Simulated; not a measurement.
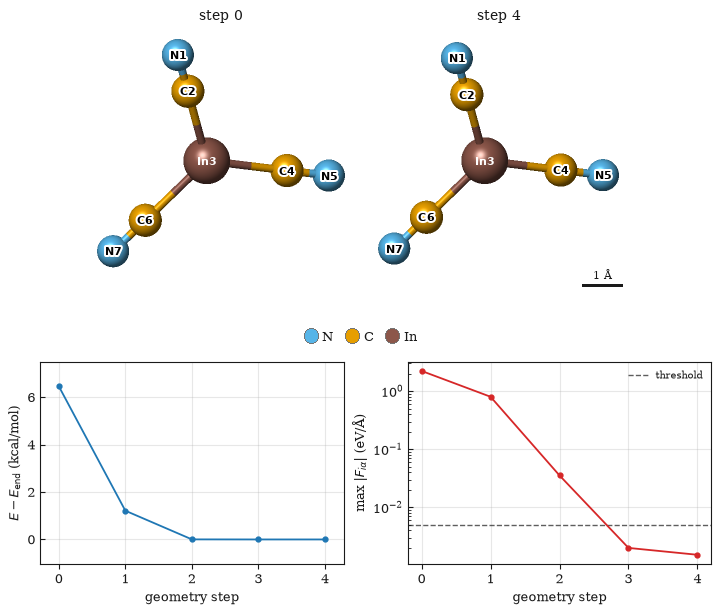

First and last geometry of a relaxation of InC₃N₃, with the history of the run. The picture is a ball-and-stick view, seen at a tilt.

The start comes from GFN2-xTB.

These are results of an electronic-structure code, RKS PBE0-D4/def2-TZVP, not measurements. (force threshold 0.005 eV/Å; at most 150 steps)

### Read the history and describe the run.

It converged. The largest move after the best rigid fit is that of C4, 0.11 Å. Largest moves by element: C 0.11 Å, N 0.11 Å. In stays in place. Some distances before and after: In3–C4 2.195 → 2.083 Å, C2–In3 2.195 → 2.083 Å, C4–N5 1.144 → 1.152 Å. Over 4 geometry steps the energy falls by 6.46 kcal/mol. The largest force component goes from 2.2 to 0.0015 eV/Å. The run took roughly 100 core-seconds on a shared host.
